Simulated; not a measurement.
## Predicting a coupling of 1 ML Fe on Ag(111), fcc site, 2 substrate layers, relaxed from a short series in in-plane strain

How does one exchange coupling of 1 ML Fe on Ag(111), fcc site, 2 substrate layers, relaxed follow strain? One row of the series is withheld as a test of the fit.

Method: PBEsol; plane-wave spin-polarised DFT, collinear, PAW, exchange couplings from one run's states; PAW set soft_1.

**1. Set-up**

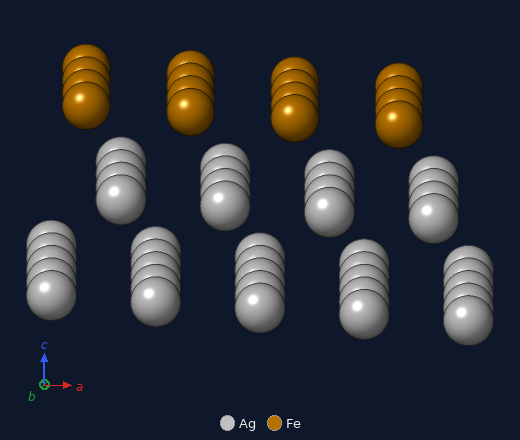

Start, viewed nearly edge on; silver light grey, iron orange. 4×4×1 cells are drawn. Some periodic images of atoms are drawn too.

The cell holds 3 atoms: 2 Ag and 1 Fe. Cell: a = 2.889 Å, b = 2.889 Å, c = 18.488 Å, α = 90.0°, β = 90.0°, γ = 120.0°. Relaxed from a cell built as: pseudomorphic film on a typed substrate lattice, hard-sphere layer spacings, unrelaxed, 14 A of vacuum. Vacuum lies along c.

**2. The reference run**

File input.yaml:

```yaml
crystal:
  lattice:
    - [2.88888512, -2.9e-07, 0.0]
    - [-1.44444231, 2.50184804, 0.0]
    - [0.0, 0.0, 18.487643]
  atoms:
    - { symbol: Ag, position: [0.0, 0.0, 0.38055541] }
    - { symbol: Ag, position: [0.66666667, 0.33333333, 0.50555613] }
    - { symbol: Fe, position: [0.33333333, 0.66666667, 0.62010546], spin: 3.1 }
magnetization:
  spin_polarized: true
kpoints:
  mp_grid: { grid: [14, 14, 1] }
  band_path:
    path:
      - [0.0, 0.0, 0.0]
      - [0.5000000005, -1.0e-09, 0.0]
      - [0.3333333337, 0.333333332, 0.0]
      - [0.0, 0.0, 0.0]
    npoints: 11
hamiltonian:
  xc: pbesol
  pseudopotentials: { kind: paw, paw: { folder: soft_1 }, xc_functional: pbe }
scf:
  occupations: { method: fermi_dirac, width: 0.1 }
  lower_state_search: "off"
output:
  write_bands: true
  eigenstates:
    nscf_kmesh: { grid: [26, 26, 1] }
    top_band: c40
    exchange_couplings: { magnetic: [{ species: Fe }] }
checkpoint:
  read: ground.run
```

The run is started by

```console
> dft run input.yaml --threads 4 --pin off --max-ram 8192MiB --backend cpu --events-out ev --progress --plain --runs-dir out
```

Numbers of over 12 decimals in the logs are rounded to 6 here.

Output:

```text
[...]
k-point 0 ↑: bands = [... 23 lower, -0.0939, -0.0939, 0.6424, 0.6424, 1.0335, 1.0335, 1.6909, 3.4432, ... 4 higher]
  k-point 1 ↑: bands = [... 23 lower, -0.0957, -0.0295, 0.6170, 0.6813, 0.9062, 1.0325, 1.9032, 3.7267, ... 4 higher]
  k-point 2 ↑: bands = [... 23 lower, -0.1020, 0.1119, 0.5532, 0.7313, 0.7922, 1.0318, 2.3903, 4.4421, ... 4 higher]
  k-point 23 ↓: bands = [... 23 lower, 2.7915, 2.9201, 3.1609, 3.7848, 6.2784, 6.4851, 7.5385, 8.0435, ... 4 higher]
[key lines of the parts left out:]
SCF converged after 3 iterations
Magnetization: 3.1728 μB (28.5864 up, 25.4136 down)
Free energy (F): -19491.115988 eV
Fermi energy:    3.080633 eV
```

It took 5 min on 4 threads of Arm Neoverse V2, shared host; peak memory 2.1 GiB; 20 min of CPU time.

The state is ferromagnetic, the couplings are taken by the formula for constrained moments, and E = −Σ J_ij e_i·e_j over ordered pairs of unit vectors. The series follows the Fe–Fe pairs at 2.89 Å that are the strongest in this run. The other runs scale the plane of the sheet and the atoms with it by 1 + ε, without relaxing, and converge the same order anew.

**3. The series**

| strain ε (%) | J (meV) | mean-field temperature (K) | largest moment (μB) | cheapest rotation on the mesh | gap |
| --- | --- | --- | --- | --- | --- |
| -4 | 17.74 | 609 | 2.95 | not negative | none |
| -2 | ? | ? | ? | ? | ? |
| 0 | 16.58 | 618 | 3.09 | not negative | none |
| +2 | 15.42 | 586 | 3.14 | not negative | none |

The cheapest rotation is the lowest energy of a small turn of the moments; a negative one marks a state that is not the lowest by its couplings. Wanted: J at strain ε = -2 %.

**4. The fit**

J is a net of several terms, and no law is assured; as a first guess try a power of the distance, |J| ∝ d^(−n), a straight line of ln|J| against ln(1 + ε): ln|J| = a + b ln(1 + ε), with n = −b.

| x = ln(1 + ε) | y = ln\|J\| | x − x̄ | y − ȳ | fit |
| --- | --- | --- | --- | --- |
| -0.04082 | 2.876 | -0.0338 | 0.0693 | 2.881 |
| 0 | 2.808 | 0.00701 | 0.00164 | 2.791 |
| 0.01980 | 2.736 | 0.0268 | -0.0709 | 2.747 |

With x̄ = -0.007006 and ȳ = 2.807, least squares gives b = Σ(x − x̄)(y − ȳ)/Σ(x − x̄)² = -2.214 and a = ȳ − b x̄ = 2.791. At x = -0.02020 the line gives y = 2.836, so J = 17.0 meV.

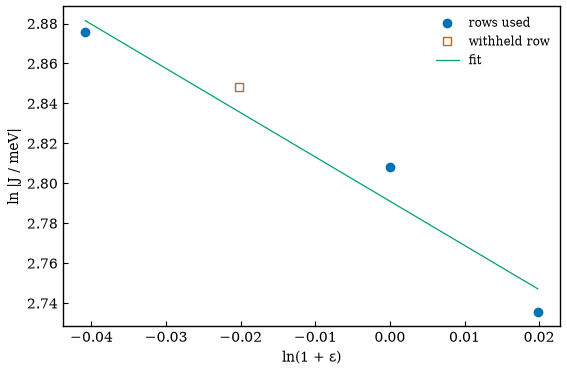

The straight-line fit, with the withheld run beside it.

**5. Results**

* J predicted by the fit: 17.0 meV
* J of the withheld run: 17.3 meV
* mean-field temperature of the withheld run: 618 K
* largest moment of the withheld run: 3.03 μB
* its cheapest rotation and gap: not negative, none

The fit predicts 17.0 meV, and the withheld run gave 17.3 meV: a miss of 1.3 %. The line holds the rows used within 2 % of J. The mean exponent is n = 2.2; between neighbouring rows it runs from 1.7 to 3.7. In 4 of the 4 runs the program gave no Tyablikov temperature (low dimensional).

What this leaves open: Computed site moments are counted inside spheres whose size follows the cell. Atoms were strained with the cell and not relaxed. Temperatures are mean-field values for classical spins, which lie above the model's own transition. Against total energies, these couplings put the other orders at 107 meV («antiferro q=(0,1/2,0) +−», self-consistent 122) a magnetic atom above «ferro +» (free energies at a smearing of 0.1 eV; pairs out to 7.6 Å, the last 1 Å of which moves the sums by up to 3.5 meV; q in fractions of the reciprocal vectors of the smallest cell). The program's own search for lower states was off in the run that this rests on.

[Logs and program files are shortened in this print: banners, set-up blocks, solver, clock and traceback lines can be left out without a mark of their own.]

[Logs are printed without paths, hosts, clocks, repeated set-up lines and the standing remarks that a program may print on its own settings, such as how far it seeks lower states.]

[Hosts, paths, dates, database ids (printed as entryN), source tags and the programs' standing remarks are cut or masked in the printed files.]

[Where a cell is said to come from a database of computed structures, the database is the Materials Project.]
